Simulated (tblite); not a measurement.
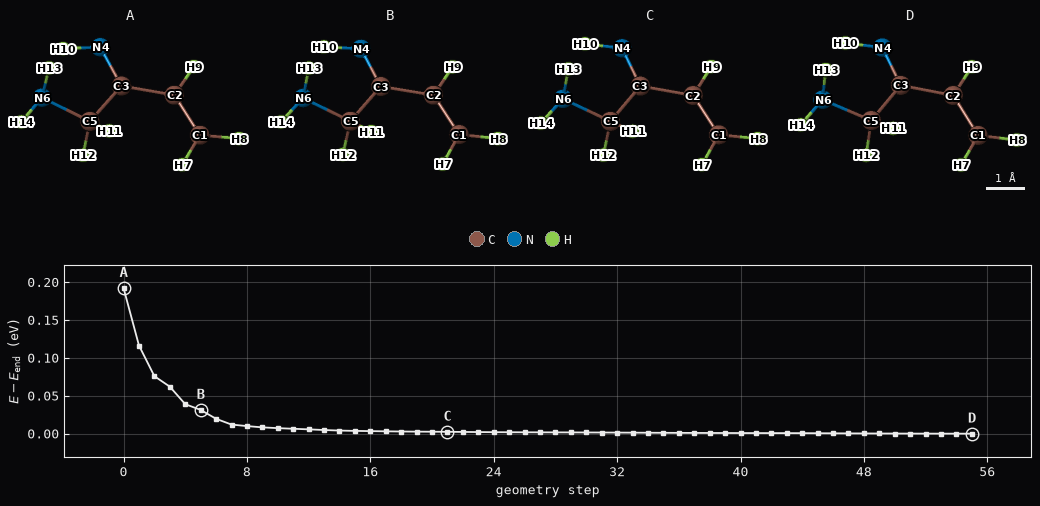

Frames of a relaxation of C₄H₈N₂, marked on the history of the run. The picture is a ball-and-stick view, seen from a free direction.

All numbers below come from GFN2-xTB geometry optimisation, gas phase in tblite 0.8.0. 

Q: What happens along the run?

A: After 55 geometry steps the energy has fallen by 0.192 eV. The largest move after the best rigid fit is that of H10, 0.19 Å. By element the largest moves are H 0.19 Å, C 0.07 Å, N 0.06 Å. Near-neighbour distances that change, for instance: C3–N4 1.314 → 1.264 Å, C1–C2 1.349 → 1.326 Å, C5–N6 1.475 → 1.454 Å, N4–H10 1.039 → 1.019 Å. Bond angles that change, for instance: C3–N4–H10 105.9° → 113.5°, N4–C3–C5 119.5° → 124.2°, N6–C5–H11 109.9° → 113.5°. From step 0 to 5: H10 moves most (0.07 Å), energy −0.161 eV. From step 5 to 21: H10 moves most (0.12 Å), energy −0.029 eV. From step 21 to 55: H atoms move most (0.09 Å), energy −0.002 eV.

```tsv
step	E − E(0), eV
0	0.0000
1	-0.0758
2	-0.1163
3	-0.1302
4	-0.1533
5	-0.1609
6	-0.1726
7	-0.1802
8	-0.1822
9	-0.1839
10	-0.1849
12	-0.1865
15	-0.1885
17	-0.1891
19	-0.1895
22	-0.1899
24	-0.1902
27	-0.1904
29	-0.1905
31	-0.1907
34	-0.1910
36	-0.1912
38	-0.1913
41	-0.1914
43	-0.1915
46	-0.1917
48	-0.1919
50	-0.1921
53	-0.1922
55	-0.1922
```

Time and hardware: the GFN2-xTB geometry optimisation behind this (14 atoms in its input) took 0.24 s on one thread of Arm Neoverse V1, with a peak memory of 0.17 GiB. The host was shared with other jobs, which can slow a run.
